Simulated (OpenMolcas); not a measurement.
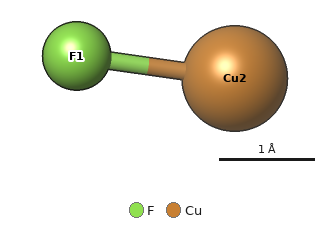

Figure 1. The structure as given in the input (ball-and-stick view, seen at a tilt; atoms are numbered from 1 in the order of the input). Sticks mark near contacts. Bond lengths as drawn: Cu–F 1.72 Å.

# CuF: single-point calculation

System: CuF.
Method: RI-MP2/def2-TZVP, RHF (OpenMolcas 26.06).

The geometry comes from this level: GFN2-xTB.

## What the program printed
```
--- Start Module: gateway ---

                                              &GATEWAY

                       available to each process: 1.9 GB of memory, 1 thread

 Basis Set     1 Label: F.DEF2-TZVP
 Basis set is read from library:.
 basistype.tbl is not found

 Basis Set     2 Label: CU.DEF2-TZVP
 Basis set is read from library:.
 basistype.tbl is not found

++    Symmetry information:
      ---------------------

                    Character Table for C1

                             E
                    a        1  x, y, xy, Rz, z, xz, Ry, yz, Rx, I
--

++    Basis set information:
      ----------------------

      Basis set label: F.DEF2-TZVP.........

      Electronic valence basis set:
      ------------------
      Associated Effective Charge   9.000000 au
      Associated Actual Charge      9.000000 au
      Nuclear Model: Point charge

      Shell  nPrim  nBasis  Cartesian Spherical Contaminant
         s      11       5        X
         p       6       3        X
         d       2       2                 X
         f       1       1                 X

      Basis set label: CU.DEF2-TZVP.........

      Electronic valence basis set:
      ------------------
      Associated Effective Charge  29.000000 au
      Associated Actual Charge     29.000000 au
      Nuclear Model: Point charge

      Shell  nPrim  nBasis  Cartesian Spherical Contaminant
         s      17       6        X
         p      11       4        X
         d       7       4                 X
         f       1       1                 X
--

++    Molecular structure info:
      -------------------------

                    ************************************************
                    **** Cartesian Coordinates / bohr, angstrom ****
                    ************************************************

     Center  Label                x              y              z                     x              y              z
        1      F1               1.380313      -0.494296       0.693057              0.730430      -0.261570       0.366750
        2      CU2             -1.380313       0.494296      -0.693057             -0.730430       0.261570      -0.366750
--

            Nuclear Potential Energy             80.47098190 au

--- Stop Module: gateway /rc=_RC_ALL_IS_WELL_ ---

--- Start Module: seward ---

                                              &SEWARD

                       available to each process: 1.9 GB of memory, 1 thread

               SEWARD will generate:
                  Multipole Moment integrals up to order  2
                  Kinetic Energy integrals
                  Nuclear Attraction integrals (point charge)
                  One-Electron Hamiltonian integrals
                  Velocity integrals
                  Orbital angular momentum around ( -0.7401   0.2650  -0.3716 )
                  Velocity quadrupole around ( -0.7401   0.2650  -0.3716 )
                  RI decomposed two-electron repulsion integrals stored Cholesky style
                   - acCD auxiliary basis
                   - CD Threshold:   1.00E-04

                   Integrals are discarded if absolute value <: 1.00E-14
                   Integral cutoff threshold is set to       <: 1.00E-16

            Nuclear Potential Energy             80.47098190 au

      Basis set specifications :
      Symmetry species         a
      Basis functions           76

--- Stop Module: seward /rc=_RC_ALL_IS_WELL_ ---

--- Start Module: scf ---

                                                &SCF

                       available to each process: 1.9 GB of memory, 1 thread

++    Input section:
      --------------

      Header of the integral files:

      Cartesian coordinates in angstrom:
      -----------------------------------------------------
      No.  Label        X            Y            Z
      -----------------------------------------------------
       1   F1         0.73043000  -0.26157000   0.36675000
       2   CU2       -0.73043000   0.26157000  -0.36675000
      -----------------------------------------------------
      Nuclear repulsion energy =   80.47098190
--

++    Orbital specifications:
      -----------------------

      Symmetry species               1
                                     a
      Frozen orbitals                0
      Occupied orbitals             19
      Secondary orbitals            57
      Deleted orbitals               0
      Total number of orbitals      76
      Number of basis functions     76
--

      Molecular charge                           0.000

++    Optimization specifications:
      ----------------------------

      SCF Algorithm: LK-RI/DF
      LK screening threshold:                     4.50E-02
      Local-Exchange (LK) algorithm.
       - the density matrix is decomposed
      The actual AO density is used
      Number of density matrices in core                 5
      Maximum number of NDDO SCF iterations            400
      Maximum number of HF SCF iterations              400
      Threshold for SCF energy change             1.00E-09
      Threshold for density matrix                1.00E-04
      Threshold for Fock matrix                   1.50E-04
      Threshold for linear dependence             1.00E-09
      Threshold at which DIIS is turned on        1.50E-01
      Maximum depth in the DIIS procedure                5
      Maximum depth in the BFGS Hessian update          30
      Threshold at which QNR/C2DIIS is turned on  7.50E-02
      Threshold for Norm(delta) (QNR/C2DIIS)      1.00E-03
      All orbitals punched on: SCFORB
--

      Input vectors read from INPORB
      Orbital file label: *Guess orbitals

++ Convergence information
                                   SCF        iterations: Energy and convergence statistics

Iter     Tot. SCF        One-elec.       Two-elec.     Energy      Max Dij or  Max Fij      DNorm      TNorm      AccCon     Time
         Energy          Energy          Energy        Change      Delta Norm                                                in Sec.

 The total and one-electron energies are shifted by a value of      1000. a.u.

   1  -738.232721416 -1599.006377125   780.302673807   0.00E+00    2.10E-01*   7.48E-01*    8.44E+00   2.84E+02   None         0.
   2  -738.305170497 -1581.638957171   762.862804772  -7.24E-02*   5.77E-02*   7.51E-02*    8.34E+00   2.81E+02   EDIIS        0.
   3  -738.391056199 -1596.176694959   777.314656858  -8.59E-02*   4.42E-02*   3.34E-02*    8.40E+00   2.83E+02   c2DIIS       0.
   4  -738.409235968 -1590.391054177   771.510836307  -1.82E-02*   3.57E-02*   1.67E-02*    8.38E+00   2.82E+02   QNRc2DIIS    0.
   5  -738.409268073 -1592.459278541   773.579028566  -3.21E-05*   1.89E-02*   2.12E-02*    8.39E+00   2.82E+02   QNRc2DIIS    0.
   6  -738.411647591 -1590.969232046   772.086602552  -2.38E-03*   9.88E-03*   2.56E-03*    8.38E+00   2.82E+02   QNRc2DIIS    0.
   7  -738.411758513 -1591.244965607   772.362225193  -1.11E-04*   1.16E-02*   3.09E-03*    8.38E+00   2.82E+02   QNRc2DIIS    0.
   8  -738.411886552 -1591.068806448   772.185937993  -1.28E-04*   6.27E-03*   7.23E-04*    8.38E+00   2.82E+02   QNRc2DIIS    0.
   9  -738.411899107 -1591.072006700   772.189125691  -1.26E-05*   2.95E-04    1.94E-04*    8.39E+00   2.82E+02   QNRc2DIIS    0.
  10  -738.411899380 -1591.061162516   772.178281234  -2.74E-07*   1.10E-04    4.04E-05     8.39E+00   2.82E+02   QNRc2DIIS    0.
  11  -738.411899402 -1591.061086619   772.178205315  -2.11E-08*   3.52E-05    9.89E-06     8.39E+00   2.82E+02   QNRc2DIIS    0.
  12  -738.411899403 -1591.061516116   772.178634811  -1.59E-09*   5.23E-06    1.14E-06     8.39E+00   2.82E+02   QNRc2DIIS    0.
  13  -738.411899403 -1591.061524627   772.178643322  -4.34E-11    1.72E-06    4.57E-07     8.39E+00   2.82E+02   QNRc2DIIS    0.

       Convergence after  13 Iterations
--

 *****************************************************************************************************************************
 *                                             SCF/KS-DFT Program, Final results                                             *
 *                                                       Final Results                                                       *
 *****************************************************************************************************************************

::    Total SCF energy                              -1738.4118994032
      One-electron energy                           -2591.0615246274
      Two-electron energy                             772.1786433221
      Nuclear repulsion energy                         80.4709819021
      Kinetic energy (interpolated)                  1738.5462286300
      Virial theorem                                    0.9999227347
      Total spin, S(S+1)                                0.0000000000
      Total spin, S                                     0.0000000000
      Max non-diagonal density matrix element           0.0000015482
      Max non-diagonal Fock matrix element              0.0000002188

      No orbitals printed

++    Molecular charges:
      ------------------

      Mulliken charges per centre
      ---------------------------

                F1      CU2
      Total    9.7424 28.2576

      N-E     -0.7424  0.7424

      Total electronic charge=   38.000000

      Total            charge=   -0.000000
--

++    Molecular properties:
      ---------------------

      Charge (e):
                      =   -0.0000
      Dipole Moment (debye):
      Origin of the operator (angstrom)=   -0.3917    0.1403   -0.1967
                   X= -5.3180E+00               Y=  1.9044E+00               Z= -2.6702E+00           Total=  6.2480E+00
      Quadrupole Moment (debye*angstrom):
      Origin of the operator (angstrom)=   -0.3917    0.1403   -0.1967
                  XX= -1.8674E+01              XY=  1.0978E+00              XZ= -1.5392E+00              YY= -1.6001E+01
                  YZ=  5.5119E-01              ZZ= -1.6381E+01
      In traceless form (debye*angstrom)
                  XX= -2.4825E+00              XY=  1.6467E+00              XZ= -2.3088E+00              YY=  1.5261E+00
                  YZ=  8.2679E-01              ZZ=  9.5648E-01
--

--- Stop Module: scf /rc=_RC_ALL_IS_WELL_ ---
--- Module scf spent 1 second ---

--- Start Module: mbpt2 ---

                                               &MBPT2

                       available to each process: 1.9 GB of memory, 1 thread

WARNING!
Default frozen orbitals as non valence orbitals is overwritten by user input.
Default values:   7

      Cartesian coordinates in angstrom:
      -----------------------------------------------------
      No.  Label        X            Y            Z
      -----------------------------------------------------
       1   F1         0.73043000  -0.26157000   0.36675000
       2   CU2       -0.73043000   0.26157000  -0.36675000
      -----------------------------------------------------
      Nuclear repulsion energy =   80.47098190

      Contents of RUNFILE file:
      -------------------------

      Symmetry species                           1
                                                 a
      Number of basis functions                 76
      Frozen occupied orbitals                   6
      Active occupied orbitals                  13
      Active external orbitals                  57
      Deleted external orbitals                  0

      Reference numbers of frozen occupied orbitals according to the original input sequence
      symmetry species 1                        1  2  3  4  5  6

      Energies of the active occupied orbitals

      symmetry species 1                    -5.044172     -3.359320     -3.356840     -3.356840     -1.401552
                                            -0.575300     -0.557862     -0.557862     -0.523097     -0.523097
                                            -0.461546     -0.461546     -0.430931

      Energies of the active external orbitals

      symmetry species 1                     0.006997      0.198176      0.219720      0.219720      0.245556
                                             0.257227      0.257227      0.313324      0.313324      0.464221
                                             0.849693      0.940365      0.940365      1.080634      1.080634
                                             1.093352      1.093352      1.215629      1.354833      2.119167
                                             2.400643      2.400643      2.473790      2.473790      2.573247
                                             2.573247      3.004352      3.521155      3.779012      3.845596
                                             3.845596      4.194878      4.194878      4.207444      4.207444
                                             4.290805      4.647533      6.310398      6.310398      6.310728
                                             6.310728      6.319944      6.319944      6.418120      7.531502
                                             7.531502      7.536477      7.536477      7.542487      7.542487
                                             7.624467      9.017143      9.017143      9.109643      9.109643
                                             9.386871     58.646385

      ********************************************************************************************************
      *                                               Results                                                *
      ********************************************************************************************************

       SCF energy                           =    -1738.4118994032 a.u.
       Second-order correlation energy      =       -0.9445377254 a.u.
       ( Opposite-Spin contribution         =       -0.6329075974 )

       Total energy                         =    -1739.3564371286 a.u.

       Reference weight ( Cref**2 )         =        0.86026

::    Total MBPT2 energy                            -1739.3564371286

       Zeroth-order energy (E0)             =     -966.2332560811 a.u.

       Shanks-type energy S1(E)             =    -1739.3575939129 a.u.

--- Stop Module: mbpt2 /rc=_RC_ALL_IS_WELL_ ---

.##################.
.# Happy landing! #.
.##################.

    Timing: Wall=2.99 User=2.64 System=0.30
```

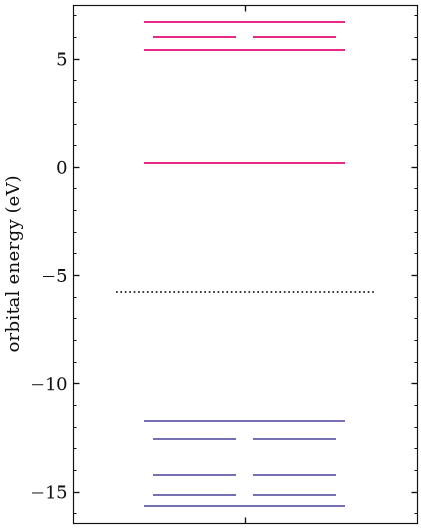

Figure 2. Orbital energies near the frontier (SCF reference); the dotted line parts filled from empty levels, and levels within 0.02 eV of each other stand side by side. Highest filled −11.73 eV, lowest empty 0.19 eV, 11.92 eV apart.

This output came from the following input.

## The input
```
&GATEWAY
 BASLIB=$CurrDir
 COORD
 2
 bohr
 F      1.38031265    -0.49429566     0.69305706
 Cu    -1.38031265     0.49429566    -0.69305706
 BASIS=def2-TZVP
 GROUP=NoSym
 RICD

&SEWARD

&SCF
 PRORBITALS=0

&MBPT2
 FROZEN=6
```

Launch command:
```bash
export MOLCAS_MEM=1860
pymolcas job.inp > job.log
```

## Results in brief

- outcome: converged
- total energy: −1739.356437 hartree
- SCF energy: −1738.411899 hartree
- MP2 energy: −1739.356437 hartree
- correlation energy: −0.944538 hartree
- basis functions: 76
- HOMO of the SCF reference: −11.73 eV
- LUMO of the SCF reference: 0.19 eV
- hardware: 1 thread of Arm Neoverse V2, 24 GiB of memory available, shared host
- wall time: 3.3 s
- peak memory: 0.094 GiB
